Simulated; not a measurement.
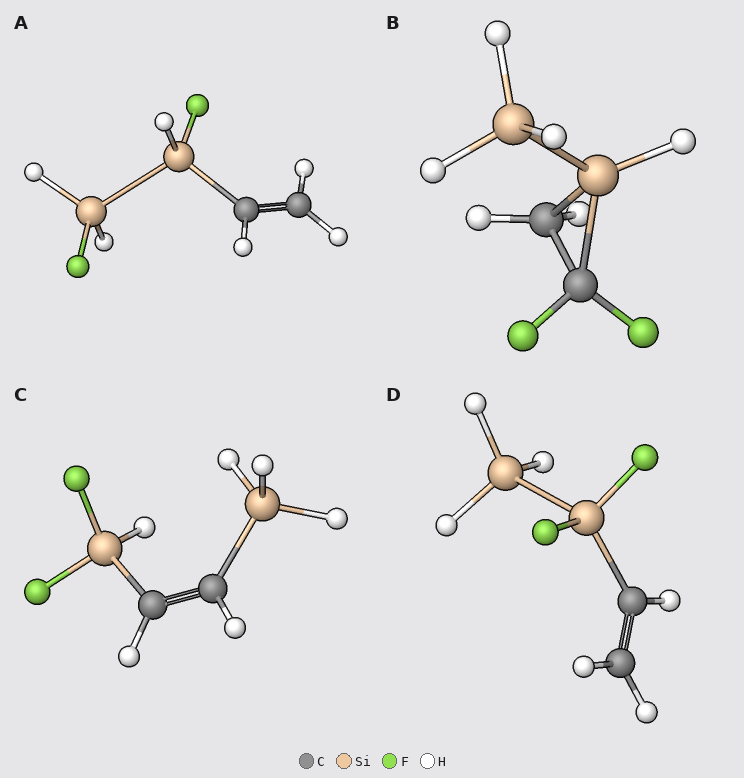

Figure made from data computed with an electronic-structure code.

```xyz
12
charge 0, multiplicity 1
F    -2.4523   -1.2829   -0.5080
C    -1.2556   -0.6803   -0.6727
F    -1.2697   -0.0031   -1.8430
C    -0.0496   -1.5452   -0.4399
Si   -0.2135   -0.1100    0.7845
Si    1.1735    1.7336    0.5204
H     0.7135   -1.4989   -1.2110
H    -0.2622   -2.5489   -0.0840
H    -0.7210   -0.4827    2.1252
H     2.4203    1.5547    1.3103
H     0.4847    2.9689    0.9742
H     1.5088    1.8398   -0.9220
```

Which picture belongs to the input above?

Answer. B. The file holds C2H6F2Si2, `FC1(F)C[Si@H]1[SiH3]`.

Time and hardware: 4 timed runs behind this needed 2.7 to 27 s of wall time each, on 2 threads of AMD EPYC 7R13, plus one NVIDIA H100 GPU for 3 of the runs. Shared hosts and GPUs; development build.
